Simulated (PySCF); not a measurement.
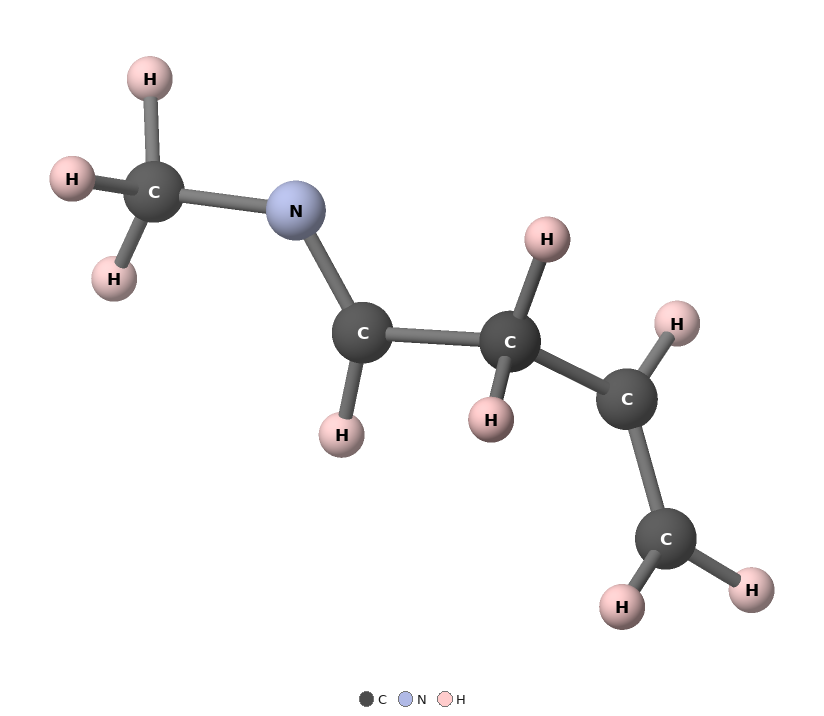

Geometry: a frame of a GFN2-xTB molecular-dynamics simulation, not a minimum. Properties computed with PBE0/pcSseg-1, gas phase (PySCF 2.14.0).

### What is the LUMO energy (Kohn–Sham orbital)?

−0.41 eV.

### Give the dipole moment at this level.

1.17 D.

### What is the HOMO energy (Kohn–Sham orbital)?

−7.07 eV.

Time and hardware: the PBE0/pcSseg-1 NMR shielding run behind this (15 atoms in its input) took 20 s (wall time) on one thread (processor not recorded).
